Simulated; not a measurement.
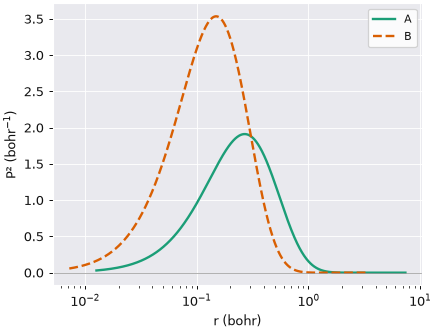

Two nuclei with the same 2 electrons, 1s2, were computed: Be²⁺; N⁵⁺. The calculation used the in-house radial solver at this level: non-relativistic Kohn-Sham, exchange-only LDA, spin-unpolarised, spherical densities, point nucleus.

The plot shows P² of the 1s orbital in both runs.

### Which curve belongs to which run?

A is Be²⁺ (⟨r⟩ = 0.422 bohr, eigenvalue −128.6 eV); B is N⁵⁺ (⟨r⟩ = 0.229 bohr, eigenvalue −504.7 eV). The larger nuclear charge pulls the orbital in.

Run times: of two timed runs behind this, the shorter needed 0.19 s of wall time and the longer 0.2 s, on one thread (processor not recorded).
